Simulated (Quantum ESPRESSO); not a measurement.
## Grüneisen parameters and expansion of PbS (Fm-3m)

Aim: how the vibrations of PbS shift with volume, and the expansion that follows.

Method: DFT LDA, scalar-relativistic, plane waves, GBRV ultrasoft pseudopotentials, in Quantum ESPRESSO 7.5.

The database entry behind the starting cell differs from later determinations by our own check (about 0.1 % short), so it need not match the best structure at ambient conditions.

### Step 1. Set-up

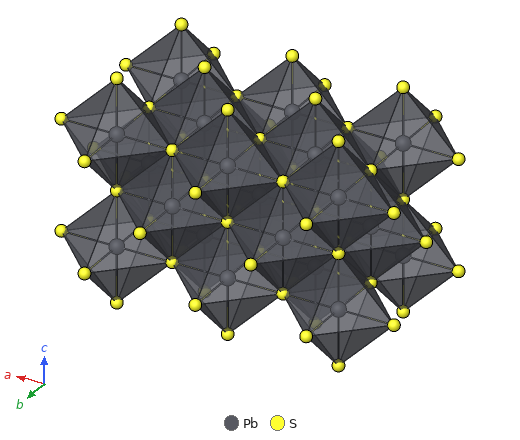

The starting structure, seen from a free direction (lead dark grey, sulfur yellow). 2×1×1 cells are drawn. This picture shows the conventional cell, with its axes. Some periodic images of atoms are drawn too.

### Step 2. A first coarse run

A cheap single point shows whether the cell is a metal or an insulator and how far it is from rest; that sets the k-mesh and the occupations of what follows.

probe.in reads:

```
 &control
    calculation='scf',
    prefix='x',
    outdir='./tmp',
    pseudo_dir='./pseudo',
    tprnfor=.true.,
    tstress=.true.,
    verbosity='high',
 /
 &system
    ibrav=0,
    nat=2,
    ntyp=2,
    ecutwfc=40.0,
    ecutrho=240.0,
    occupations='smearing',
    smearing='gaussian',
    degauss=0.01,
 /
 &electrons
    conv_thr=1.0d-07,
    mixing_beta=0.7,
    electron_maxstep=100,
 /
ATOMIC_SPECIES
 Pb    207.2000  Pb.upf
 S      32.0600  S.upf
CELL_PARAMETERS angstrom
     0.000000000    2.965750000    2.965750000
     2.965750000    0.000000000    2.965750000
     2.965750000    2.965750000    0.000000000
ATOMIC_POSITIONS crystal
 Pb     0.000000000   0.000000000   0.000000000
 S      0.500000000   0.500000000   0.500000000
K_POINTS automatic
 6 6 6 0 0 0
```

Run with:

```
> OMP_NUM_THREADS=1 mpirun -n 8 pw.x -nk 8 -in probe.in > probe.out
```

The program printed:

```text
Program PWSCF v.7.5

     This program is part of the open-source Quantum ESPRESSO suite
     for quantum simulation of materials; please cite
         "P. Giannozzi et al., J. Phys.:Condens. Matter 21 395502 (2009);
         "P. Giannozzi et al., J. Phys.:Condens. Matter 29 465901 (2017);
         "P. Giannozzi et al., J. Chem. Phys. 152 154105 (2020);
     in publications or presentations arising from this work. More details at

     Message from routine setup:
     using ibrav=0 with symmetry is DISCOURAGED, use correct ibrav instead

     G-vector sticks info
     --------------------
     sticks:   dense  smooth     PW     G-vecs:    dense   smooth      PW
     Sum        1039     685    211                22219    12039    2085

     Using Slab Decomposition

     bravais-lattice index     =            0
     lattice parameter (alat)  =       7.9259  a.u.
     unit-cell volume          =     352.0710 (a.u.)^3
     number of atoms/cell      =            2
     number of atomic types    =            2
     number of electrons       =        20.00
     number of Kohn-Sham states=           14
     kinetic-energy cutoff     =      40.0000  Ry
     charge density cutoff     =     240.0000  Ry
     scf convergence threshold =      1.0E-07
     mixing beta               =       0.7000
     number of iterations used =            8  plain     mixing
     Exchange-correlation=  SLA  PZ   NOGX NOGC
                           (   1   1   0   0   0   0   0)

     celldm(1)=   7.925897  celldm(2)=   0.000000  celldm(3)=   0.000000
     celldm(4)=   0.000000  celldm(5)=   0.000000  celldm(6)=   0.000000

     crystal axes: (cart. coord. in units of alat)
               a(1) = (   0.000000   0.707107   0.707107 )
               a(2) = (   0.707107   0.000000   0.707107 )
               a(3) = (   0.707107   0.707107   0.000000 )

     reciprocal axes: (cart. coord. in units 2 pi/alat)
               b(1) = ( -0.707107  0.707107  0.707107 )
               b(2) = (  0.707107 -0.707107  0.707107 )
               b(3) = (  0.707107  0.707107 -0.707107 )

     PseudoPot. # 1 for Pb read from file:
     ./pseudo/Pb.upf
     Pseudo is Ultrasoft + core correction, Zval = 14.0
     Using radial grid of  899 points,  6 beta functions with:
                l(1) =   0
                l(2) =   0
                l(3) =   1
                l(4) =   1
                l(5) =   2
                l(6) =   2
     Q(r) pseudized with  6 coefficients,  rinner =    1.000   1.000   1.000
                                                       1.000   1.000

     PseudoPot. # 2 for S  read from file:
     ./pseudo/S.upf
     Pseudo is Ultrasoft + core correction, Zval =  6.0
     Using radial grid of  907 points,  6 beta functions with:
                l(1) =   0
                l(2) =   0
                l(3) =   1
                l(4) =   1
                l(5) =   2
                l(6) =   2
     Q(r) pseudized with  8 coefficients,  rinner =    1.300   1.300   1.300
                                                       1.300   1.300

     atomic species   valence    mass     pseudopotential
     Pb               14.00   207.20000     Pb( 1.00)
     S                 6.00    32.06000     S ( 1.00)

     48 Sym. Ops., with inversion, found

                                    s                        frac. trans.

      isym =  1     identity

 cryst.   s( 1) = (     1          0          0      )
                  (     0          1          0      )
                  (     0          0          1      )

 cart.    s( 1) = (  1.0000000 -0.0000000  0.0000000 )
                  ( -0.0000000  1.0000000  0.0000000 )
                  ( -0.0000000  0.0000000  1.0000000 )

      isym =  2     180 deg rotation - cart. axis [0,0,1]

 cryst.   s( 2) = (     0          1         -1      )
                  (     1          0         -1      )
                  (     0          0         -1      )

 cart.    s( 2) = ( -1.0000000  0.0000000  0.0000000 )
                  (  0.0000000 -1.0000000  0.0000000 )
                  (  0.0000000 -0.0000000  1.0000000 )

      isym =  3     180 deg rotation - cart. axis [0,1,0]

 cryst.   s( 3) = (     0         -1          1      )
                  (     0         -1          0      )
                  (     1         -1          0      )

 cart.    s( 3) = ( -1.0000000 -0.0000000 -0.0000000 )
                  (  0.0000000  1.0000000 -0.0000000 )
                  (  0.0000000  0.0000000 -1.0000000 )

      isym =  4     180 deg rotation - cart. axis [1,0,0]

 cryst.   s( 4) = (    -1          0          0      )
                  (    -1          0          1      )
                  (    -1          1          0      )

 cart.    s( 4) = (  1.0000000  0.0000000 -0.0000000 )
                  ( -0.0000000 -1.0000000 -0.0000000 )
                  ( -0.0000000 -0.0000000 -1.0000000 )

      isym =  5     180 deg rotation - cart. axis [1,1,0]

 cryst.   s( 5) = (    -1          0          1      )
[...]
cart.    s( 5) = ( -0.0000000  1.0000000 -0.0000000 )
[...]
isym =  6     180 deg rotation - cart. axis [1,-1,0]

 cryst.   s( 6) = (     0         -1          0      )
[...]
cart.    s( 6) = (  0.0000000 -1.0000000 -0.0000000 )
[...]
isym =  7      90 deg rotation - cart. axis [0,0,-1]

 cryst.   s( 7) = (     0          1          0      )
[...]
cart.    s( 7) = (  0.0000000  1.0000000  0.0000000 )
[...]
isym =  8      90 deg rotation - cart. axis [0,0,1]

 cryst.   s( 8) = (     1          0         -1      )
[...]
cart.    s( 8) = ( -0.0000000 -1.0000000  0.0000000 )
[...]
isym =  9     180 deg rotation - cart. axis [1,0,1]

 cryst.   s( 9) = (    -1          1          0      )
[...]
cart.    s( 9) = (  0.0000000  0.0000000  1.0000000 )
[...]
isym = 10     180 deg rotation - cart. axis [-1,0,1]

 cryst.   s(10) = (     0          0         -1      )
[...]
cart.    s(10) = ( -0.0000000  0.0000000 -1.0000000 )
[...]
isym = 11      90 deg rotation - cart. axis [0,1,0]

 cryst.   s(11) = (     0          0          1      )
[...]
cart.    s(11) = ( -0.0000000 -0.0000000  1.0000000 )
[...]
isym = 12      90 deg rotation - cart. axis [0,-1,0]

 cryst.   s(12) = (     1         -1          0      )
[...]
5.8105   7.2286  10.5107  13.0031  13.0031  13.6034

     occupation numbers
     1.0000   1.0000   1.0000   1.0000   1.0000   1.0000   1.0000   1.0000
     1.0000   1.0000   0.0000   0.0000   0.0000   0.0000

          k = 0.3536 0.1179-0.1179 (  1498 PWs)   bands (ev):

    -8.4508  -8.4153  -8.4037  -8.3815  -8.3696  -4.4416   0.5554   5.6880
     5.7258   6.8575  10.2340  11.9602  12.2522  14.0707

     occupation numbers
     1.0000   1.0000   1.0000   1.0000   1.0000   1.0000   1.0000   1.0000
     1.0000   1.0000   0.0000   0.0000   0.0000   0.0000

          k =-0.2357-0.4714 0.4714 (  1493 PWs)   bands (ev):

    -8.4602  -8.4171  -8.4035  -8.3747  -8.3590  -3.8842  -0.3398   5.3331
     5.9687   6.8418   9.9871  11.1290  11.7068  15.4774

     occupation numbers
     1.0000   1.0000   1.0000   1.0000   1.0000   1.0000   1.0000   1.0000
     1.0000   1.0000   0.0000   0.0000   0.0000   0.0000

          k =-0.1179-0.3536 0.3536 (  1509 PWs)   bands (ev):

    -8.4450  -8.4220  -8.3999  -8.3733  -8.3721  -4.0380  -0.1809   5.0125
     6.4665   7.5749   9.3936  10.4956  12.0930  15.6943

     occupation numbers
     1.0000   1.0000   1.0000   1.0000   1.0000   1.0000   1.0000   1.0000
     1.0000   1.0000   0.0000   0.0000   0.0000   0.0000

          k = 0.0000-0.2357 0.2357 (  1502 PWs)   bands (ev):

[...]
occupation numbers
[...]
k = 0.4714 0.0000-0.0000 (  1503 PWs)   bands (ev):

[...]
occupation numbers
[...]
k =-0.1179-0.5893 0.5893 (  1501 PWs)   bands (ev):

[...]
occupation numbers
[...]
k =-0.0000-0.4714 0.4714 (  1516 PWs)   bands (ev):

[...]
occupation numbers
[...]
k =-0.7071 0.0000 0.0000 (  1524 PWs)   bands (ev):

    -8.5582  -8.4368  -8.3735  -8.3472  -8.3472  -3.5431   0.9721   3.0650
[...]
occupation numbers
     1.0000   1.0000   1.0000   1.0000   1.0000   1.0000   1.0000   1.0000
[...]
k =-0.2357-0.4714 0.7071 (  1508 PWs)   bands (ev):

    -8.4807  -8.4114  -8.4040  -8.3696  -8.3642  -3.9368   0.1791   4.6456
[...]
occupation numbers
     1.0000   1.0000   1.0000   1.0000   1.0000   1.0000   1.0000   1.0000
     1.0000   1.0000   0.0000   0.0000   0.0000   0.0000

          k =-0.1179-0.3536 0.5893 (  1512 PWs)   bands (ev):

    -8.4916  -8.4087  -8.3912  -8.3875  -8.3548  -3.6241  -0.0614   4.3151
     4.5614   7.2899  10.0374  12.3380  12.6673  15.6936

     occupation numbers
     1.0000   1.0000   1.0000   1.0000   1.0000   1.0000   1.0000   1.0000
     1.0000   1.0000   0.0000   0.0000   0.0000   0.0000

          k =-0.7071 0.2357 0.0000 (  1510 PWs)   bands (ev):

    -8.5258  -8.4154  -8.3906  -8.3706  -8.3471  -3.5079   0.3869   3.4376
     4.3142   6.5000  11.3502  12.4609  13.3049  15.0525

     occupation numbers
     1.0000   1.0000   1.0000   1.0000   1.0000   1.0000   1.0000   1.0000
     1.0000   1.0000   0.0000   0.0000   0.0000   0.0000

     the Fermi energy is     8.4027 ev

!    total energy              =    -188.19731795 Ry
     estimated scf accuracy    <       0.00000005 Ry
     smearing contrib. (-TS)   =      -0.00009734 Ry
     internal energy E=F+TS    =    -188.19722061 Ry

     The total energy is F=E-TS. E is the sum of the following terms:
     one-electron contribution =     -36.90773508 Ry
     hartree contribution      =      31.43306305 Ry
     xc contribution           =     -71.49290452 Ry
     ewald contribution        =    -111.22964406 Ry

     convergence has been achieved in   8 iterations

     negative rho (up, down):  1.612E-02 0.000E+00

     Forces acting on atoms (cartesian axes, Ry/au):

     atom    1 type  1   force =    -0.00000000   -0.00000000    0.00000000
     atom    2 type  2   force =     0.00000000    0.00000000   -0.00000000
     The non-local contrib.  to forces
     atom    1 type  1   force =    -0.00000000    0.00000000   -0.00000000
     atom    2 type  2   force =     0.00000000    0.00000000    0.00000000
     The ionic contribution  to forces
     atom    1 type  1   force =     0.00000000    0.00000000    0.00000000
     atom    2 type  2   force =     0.00000000   -0.00000000    0.00000000
     The local contribution  to forces
     atom    1 type  1   force =     0.00000000   -0.00000000   -0.00000000
     atom    2 type  2   force =    -0.00000000   -0.00000000   -0.00000000
     The core correction contribution to forces
     atom    1 type  1   force =    -0.00000000   -0.00000000    0.00000000
     atom    2 type  2   force =    -0.00000000    0.00000000   -0.00000000
     The Hubbard contrib.    to forces
     atom    1 type  1   force =     0.00000000    0.00000000    0.00000000
     atom    2 type  2   force =     0.00000000    0.00000000    0.00000000
     The SCF correction term to forces
     atom    1 type  1   force =    -0.00000000   -0.00000000   -0.00000000
     atom    2 type  2   force =     0.00000000   -0.00000000   -0.00000000

     Total force =     0.000000     Total SCF correction =     0.000000

     Computing stress (Cartesian axis) and pressure

     negative rho (up, down):  1.612E-02 0.000E+00
          total   stress  (Ry/bohr**3)                   (kbar)     P=      -27.71
  -0.00018839  -0.00000000   0.00000000          -27.71       -0.00        0.00
  -0.00000000  -0.00018839  -0.00000000           -0.00      -27.71       -0.00
  -0.00000000  -0.00000000  -0.00018839           -0.00       -0.00      -27.71

     kinetic stress (kbar)   9318.65      0.00      0.00
                                0.00   9318.65      0.00
                                0.00      0.00   9318.65

     local   stress (kbar)    466.64     -0.00     -0.00
                               -0.00    466.64      0.00
                               -0.00      0.00    466.64

     nonloc. stress (kbar)   5769.03      0.00      0.00
                                0.00   5769.03      0.00
                                0.00      0.00   5769.03

     hartree stress (kbar)   4377.87     -0.00      0.00
                               -0.00   4377.87      0.00
                                0.00      0.00   4377.87

     exc-cor stress (kbar)  17271.68      0.00      0.00
                                0.00  17271.68      0.00
                                0.00      0.00  17271.68

     corecor stress (kbar) -21739.97     -0.00     -0.00
                               -0.00 -21739.97     -0.00
                               -0.00     -0.00 -21739.97

     ewald   stress (kbar) -15491.62      0.00      0.00
                                0.00 -15491.62      0.00
                                0.00      0.00 -15491.62

     hubbard stress (kbar)      0.00      0.00      0.00
                                0.00      0.00      0.00
                                0.00      0.00      0.00

     DFT-D   stress (kbar)      0.00      0.00      0.00
[...]
XDM     stress (kbar)      0.00      0.00      0.00
[...]
dft-nl  stress (kbar)      0.00      0.00      0.00
                                0.00      0.00      0.00
                                0.00      0.00      0.00

     TS-vdW  stress (kbar)      0.00      0.00      0.00
                                0.00      0.00      0.00
                                0.00      0.00      0.00

     MDB     stress (kbar)      0.00      0.00      0.00
                                0.00      0.00      0.00
                                0.00      0.00      0.00

     3D-RISM stress (kbar)      0.00      0.00      0.00
                                0.00      0.00      0.00
                                0.00      0.00      0.00

     Writing all to output data dir ./tmp/x.save/ :
     XML data file, charge density, pseudopotentials, collected wavefunctions

   JOB DONE.
```

It took 1.9 s on 8 MPI ranks of Arm Neoverse V2, shared host.

This step gave:

```
volume per atom   : 26.09 Å³
pressure          : -2.771 GPa
gap on the k-mesh : 0.2378 eV
```

The start is under -2.8 GPa at this level and looks like an insulator or semiconductor on this mesh.

(Part 1 of 6 ends here.)

[Logs are printed without paths, hosts, clocks, repeated set-up lines and the standing remarks that a program may print on its own settings, such as how far it seeks lower states.]

[Hosts, paths, dates, database ids (printed as entryN), source tags and the programs' standing remarks are cut or masked in the printed files.]

[A step with changed settings may run another functional than the one named; its input shows which.]

[Of the runs on displaced cells, only some may be shown.]
